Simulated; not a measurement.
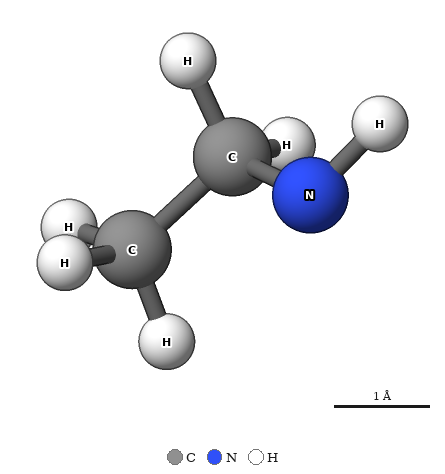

**Figure 1.** The structure as given in the input (ball-and-stick view, seen at a tilt).

# C2H6N: geometry relaxation

C2H6N, multiplicity 2, computed with UKS PBE0-D4/def2-SVP.

It belongs to a series of runs on one base structure; here: end point A relaxed.

Log:
```
The last accepted step is kept in [file] (removed where the run ends without a failure and the disk answers)
Engine: dft, x86_64-unknown-linux-gnu
Functional definition: PBE0
  parameter a = 0.25
  parameter kappa = 0.804
  parameter beta = 0.06672455060314922
  exchange = (1 - a)*pbe_x(kappa = kappa, mu = beta*pi^2/3) + a*exact_x
  correlation = pbe_c(beta = beta)
820 factors; integrals over basis functions are off by at most 3.4e-4 eV
mean field evaluation 1: about -3647.6040 eV, gradient 3.2e1 eV
mean field evaluation 2: about -3646.2412 eV, gradient 3.6e1 eV
mean field evaluation 4: about -3652.7120 eV, gradient 7.2e-1 eV
mean field evaluation 8: about -3652.7369 eV, gradient 4.9e-2 eV
mean field evaluation 16: about -3652.7370 eV, gradient 9.0e-5 eV
mean field -3652.73696248 eV, -134.2356074569 hartree, gradient 3.3e-5 eV, S^2 0.753866; 0 other end points of the search recorded, 0 dependent functions left out
the calculation of the forces begins
reference -3652.73698459 eV, -134.2356082696 hartree; 13, 12 occupied and 59, 60 virtual orbitals, 820 factors
relax step   1: F+E_penalty+E_count = -3652.82477023 eV  Δ(F+E_penalty+E_count) = +0.000e0 eV  max|allowed force component| = 3.456e0 eV/Å  Δτ_max = 0.0000 Å  (30 SCF iters, accepted)
these checks for a lower state are left out or cut short: starts, cluster_reference, orbital_swaps, neighbouring_geometries, increment
820 factors; integrals over basis functions are off by at most 3.3e-4 eV
mean field -3652.93732363 eV, -134.2429705934 hartree, gradient 1.4e-5 eV, S^2 0.753809; 0 other end points of the search recorded, 0 dependent functions left out
the calculation of the forces begins
reference -3652.93734586 eV, -134.2429714106 hartree; 13, 12 occupied and 59, 60 virtual orbitals, 820 factors
relax step   2: F+E_penalty+E_count = -3653.02487469 eV  Δ(F+E_penalty+E_count) = -2.001e-1 eV  max|allowed force component| = 1.249e0 eV/Å  Δτ_max = 0.0590 Å  (35 SCF iters, accepted)
these checks for a lower state are left out or cut short: starts, cluster_reference, orbital_swaps, neighbouring_geometries, increment
820 factors; integrals over basis functions are off by at most 3.3e-4 eV
mean field evaluation 32: about -3652.9631 eV, gradient 2.3e-5 eV
mean field -3652.96312819 eV, -134.2439188935 hartree, gradient 2.3e-5 eV, S^2 0.753787; 0 other end points of the search recorded, 0 dependent functions left out
the calculation of the forces begins
reference -3652.96315038 eV, -134.2439197090 hartree; 13, 12 occupied and 59, 60 virtual orbitals, 820 factors
relax step   3: F+E_penalty+E_count = -3653.05061059 eV  Δ(F+E_penalty+E_count) = -2.574e-2 eV  max|allowed force component| = 1.419e-1 eV/Å  Δτ_max = 0.0216 Å  (35 SCF iters, accepted)
these checks for a lower state are left out or cut short: starts, cluster_reference, orbital_swaps, neighbouring_geometries, increment
820 factors; integrals over basis functions are off by at most 3.3e-4 eV
mean field -3652.96367902 eV, -134.2439391362 hartree, gradient 2.2e-5 eV, S^2 0.753804; 0 other end points of the search recorded, 0 dependent functions left out
the calculation of the forces begins
reference -3652.96370121 eV, -134.2439399516 hartree; 13, 12 occupied and 59, 60 virtual orbitals, 820 factors
relax step   4: F+E_penalty+E_count = -3653.05117706 eV  Δ(F+E_penalty+E_count) = -5.665e-4 eV  max|allowed force component| = 5.441e-2 eV/Å  Δτ_max = 0.0055 Å  (29 SCF iters, accepted)
these checks for a lower state are left out or cut short: starts, cluster_reference, orbital_swaps, neighbouring_geometries, increment
820 factors; integrals over basis functions are off by at most 3.3e-4 eV
mean field -3652.96377282 eV, -134.2439425835 hartree, gradient 1.6e-5 eV, S^2 0.753803; 0 other end points of the search recorded, 0 dependent functions left out
the calculation of the forces begins
reference -3652.96379502 eV, -134.2439433991 hartree; 13, 12 occupied and 59, 60 virtual orbitals, 820 factors
relax step   5: F+E_penalty+E_count = -3653.05124726 eV  Δ(F+E_penalty+E_count) = -7.020e-5 eV  max|allowed force component| = 1.402e-2 eV/Å  Δτ_max = 0.0027 Å  (28 SCF iters, accepted)
```

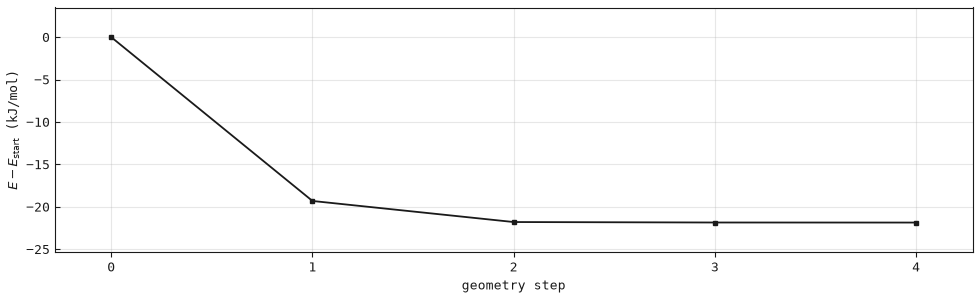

**Figure 2.** Progress of the relaxation, step by step (the first geometry is step 0 here and step 1 in the log).

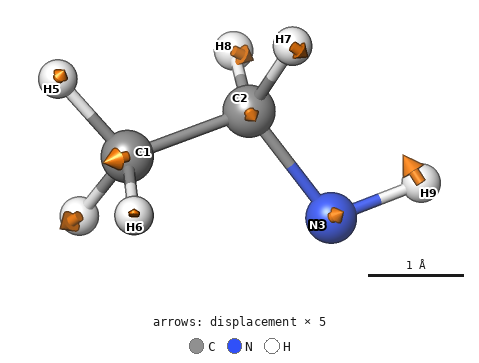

**Figure 3.** The starting structure with the displacements as orange arrows, magnified 5 times (ball-and-stick view, seen at a tilt). The two geometries are laid on each other by the best rigid fit. The largest move after the best rigid fit is that of H9, 0.073 Å. Largest moves by element: H 0.073 Å, C 0.063 Å, N 0.036 Å. Distances before and after: C1–C2 1.455 → 1.517 Å, C1–H4 1.053 → 1.100 Å, C1–H6 1.144 → 1.100 Å, N3–H9 1.063 → 1.030 Å. Among the angles that change: C2–C1–H6 114.2° → 110.5°, H4–C1–H5 104.9° → 108.4°, H4–C1–H6 104.2° → 107.6°. Over 4 geometry steps the energy falls by 21.9 kJ/mol. The largest force component goes from 3.5 to 0.014 eV/Å. (Atoms are counted from 1 in the order of the input.)

```
820 factors; integrals over basis functions are off by at most 3.3e-4 eV
mean field -3652.96377282 eV, -134.2439425835 hartree, gradient 1.6e-5 eV, S^2 0.753803; 1 other end points of the search recorded, 0 dependent functions left out
the calculation of the forces begins
reference -3652.96379502 eV, -134.2439433991 hartree; 13, 12 occupied and 59, 60 virtual orbitals, 820 factors
Total energy: -3653.05126945 eV, -134.2471580254 hartree
Atom 0 at    -0.555608     0.653591    -0.584365 Å, force    -0.005467    -0.003144     0.011421 eV/Å
Atom 1 at     0.396817    -0.326325     0.074309 Å, force     0.014018    -0.007036    -0.002366 eV/Å
Atom 2 at     0.042083    -0.605794     1.430088 Å, force    -0.009631     0.008305    -0.001536 eV/Å
Atom 3 at    -1.581275     0.255344    -0.577359 Å, force    -0.003045     0.001686    -0.001777 eV/Å
Atom 4 at    -0.268733     0.855463    -1.627493 Å, force     0.004407    -0.003377     0.002144 eV/Å
Atom 5 at    -0.565462     1.607633    -0.036212 Å, force    -0.000472     0.000241    -0.000768 eV/Å
Atom 6 at     1.439809     0.059389     0.026303 Å, force    -0.000749    -0.000541     0.000017 eV/Å
Atom 7 at     0.440053    -1.272971    -0.509690 Å, force    -0.001304     0.002703     0.001122 eV/Å
Atom 8 at     0.740914    -1.272629     1.787317 Å, force     0.002242     0.001165    -0.008258 eV/Å
Dipole moment:     0.288605    -0.129138    -0.216438 e Å
```

Trajectory as extended XYZ (Å, eV, eV/Å), 5 frames, from step=1 to step=5:
```
9
Properties=species:S:1:pos:R:3:forces:R:3 step=1 energy=-3652.82477
C    -0.5259    0.6053   -0.5570   -0.0159   3.4560  -1.2205
C     0.3984   -0.3419    0.0479    1.2760   0.0566   1.5487
N     0.0088   -0.6126    1.4174    0.9783  -0.7541   0.1659
H    -1.5232    0.2685   -0.5625   -1.7400  -0.8342   0.1249
H    -0.2981    0.8477   -1.6265    0.1335  -0.2211   0.5375
H    -0.5740    1.6171   -0.0261    0.2902  -1.1580  -0.3976
H     1.4418    0.0769   -0.0136   -0.2933  -0.3194   0.2267
H     0.4379   -1.2416   -0.5543    0.0883  -0.9459  -0.2852
H     0.7229   -1.2657    1.8576   -0.7170   0.7201  -0.7005
9
Properties=species:S:1:pos:R:3:forces:R:3 step=2 energy=-3653.02488
C    -0.5473    0.6341   -0.5746   -0.1606   1.2491  -0.5198
C     0.3982   -0.3260    0.0650    0.4098  -0.2034   0.6662
N     0.0305   -0.6108    1.4268    0.3629  -0.2527  -0.0195
H    -1.5729    0.2681   -0.5715   -0.3405  -0.2750   0.0726
H    -0.2853    0.8523   -1.6292    0.0452  -0.1201   0.2136
H    -0.5653    1.6126   -0.0438    0.0847  -0.3858  -0.0972
H     1.4449    0.0617    0.0261   -0.1328  -0.0286   0.0131
H     0.4470   -1.2622   -0.5174    0.0123  -0.2681  -0.1124
H     0.7387   -1.2760    1.8017   -0.2810   0.2845  -0.2166
9
Properties=species:S:1:pos:R:3:forces:R:3 step=3 energy=-3653.05061
C    -0.5537    0.6527   -0.5834   -0.0994   0.0330  -0.0828
C     0.3957   -0.3258    0.0719    0.0546  -0.0905   0.1419
N     0.0378   -0.6098    1.4289   -0.0168   0.0489  -0.0801
H    -1.5808    0.2575   -0.5732    0.0016  -0.0008  -0.0022
H    -0.2721    0.8548   -1.6279    0.0129  -0.0159   0.0006
H    -0.5622    1.6083   -0.0400    0.0087   0.0241   0.0351
H     1.4377    0.0608    0.0314    0.0249   0.0066  -0.0169
H     0.4434   -1.2748   -0.5081   -0.0117   0.0270  -0.0196
H     0.7427   -1.2701    1.7833    0.0252  -0.0324   0.0240
9
Properties=species:S:1:pos:R:3:forces:R:3 step=4 energy=-3653.05118
C    -0.5559    0.6527   -0.5837    0.0083   0.0181  -0.0090
C     0.3981   -0.3259    0.0747   -0.0186   0.0080  -0.0405
N     0.0407   -0.6052    1.4280    0.0055  -0.0228   0.0544
H    -1.5823    0.2560   -0.5752    0.0067  -0.0060   0.0022
H    -0.2701    0.8537   -1.6274    0.0018  -0.0026   0.0003
H    -0.5641    1.6076   -0.0370   -0.0026   0.0004   0.0006
H     1.4409    0.0596    0.0278    0.0051   0.0091  -0.0032
H     0.4419   -1.2721   -0.5093    0.0013  -0.0106  -0.0076
H     0.7393   -1.2727    1.7851   -0.0074   0.0064   0.0029
9
Properties=species:S:1:pos:R:3:forces:R:3 step=5 energy=-3653.05125
C    -0.5556    0.6536   -0.5844   -0.0055  -0.0031   0.0114
C     0.3968   -0.3263    0.0743    0.0140  -0.0070  -0.0024
N     0.0421   -0.6058    1.4301   -0.0096   0.0083  -0.0015
H    -1.5813    0.2553   -0.5774   -0.0030   0.0017  -0.0018
H    -0.2687    0.8555   -1.6275    0.0044  -0.0034   0.0021
H    -0.5655    1.6076   -0.0362   -0.0005   0.0002  -0.0008
H     1.4398    0.0594    0.0263   -0.0007  -0.0005   0.0000
H     0.4401   -1.2730   -0.5097   -0.0013   0.0027   0.0011
H     0.7409   -1.2726    1.7873    0.0022   0.0012  -0.0083
```

The run was set up as follows.

Input:
```yaml
crystal:
  periodic: [false, false, false]
  atoms:
    - { symbol: C, position_ang: [-0.5259, 0.6053, -0.557] }
    - { symbol: C, position_ang: [0.3984, -0.3419, 0.0479] }
    - { symbol: "N", position_ang: [0.0088, -0.6126, 1.4174] }
    - { symbol: H, position_ang: [-1.5232, 0.2685, -0.5625] }
    - { symbol: H, position_ang: [-0.2981, 0.8477, -1.6265] }
    - { symbol: H, position_ang: [-0.574, 1.6171, -0.0261] }
    - { symbol: H, position_ang: [1.4418, 0.0769, -0.0136] }
    - { symbol: H, position_ang: [0.4379, -1.2416, -0.5543] }
    - { symbol: H, position_ang: [0.7229, -1.2657, 1.8576] }
magnetization:
  spin_polarized: true
  initial_magnetization: 1
basis:
  gaussian: { orbitals: def2-SVP }
hamiltonian:
  xc: pbe0
  dispersion: d4
relax:
  f_tol: 0.02
  max_steps: 50
```

Launched with:
```bash
dft run input.yaml --threads 2 --pin off --max-ram 3072MiB --backend cpu --events-out ev --progress --plain --runs-dir out
```

Results in brief:

```json
{"quantity": "outcome", "value": "converged"}
{"quantity": "total energy", "value": "−3653.0513 eV"}
{"quantity": "mean-field energy", "value": "−3652.9638 eV"}
{"quantity": "⟨S²⟩", "value": "0.754"}
{"quantity": "largest force (length of the vector) at the end", "value": "0.016 eV/Å"}
{"quantity": "hardware", "value": "2 threads of Intel Xeon (Emerald Rapids), 16 GiB of memory available, shared host"}
{"quantity": "wall time", "value": "8 s (CPU time 15 s)"}
{"quantity": "peak memory", "value": "0.18 GiB"}
```
